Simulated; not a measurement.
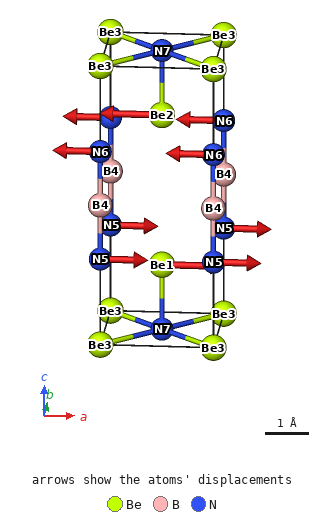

One vibrational mode of crystalline Be3BN3 (a generated structure) at the zone centre. The red arrows are the displacements of the atoms (eigenvector over the root of the mass), of arbitrary overall length and sign. Style: ball-and-stick. Shown: the cell of the calculation, from a free direction. Only the shorter bonds are drawn.

Computed with DFT PBE, scalar-relativistic, plane waves, PAW. Settings: plane-wave cutoff 420 eV; k-point mesh 10 × 10 × 4; occupations fixed; no spin polarisation.

Frequencies are those without the non-analytic (LO–TO) term.

Give the symmetry, activity and frequency of this mode.

Answer. This is the E_g mode (doubly degenerate; one member of the set is drawn) at 250 cm⁻¹, optical level 5 of 12, counted from below (2 lower levels are imaginary, so the structure is unstable), Raman-active by symmetry. The Be (1a) and B and N (1c) atoms stay at rest; all motion is along a; atoms of one kind move against one another, with no net shift of any sublattice; it mainly bends the Be–N, B–N bonds; the kinetic energy is shared as Be 54 %, N 46 %.

The PBE phonon run behind this took 3.5 min of wall time on one thread (processor not recorded). The program was a development build.
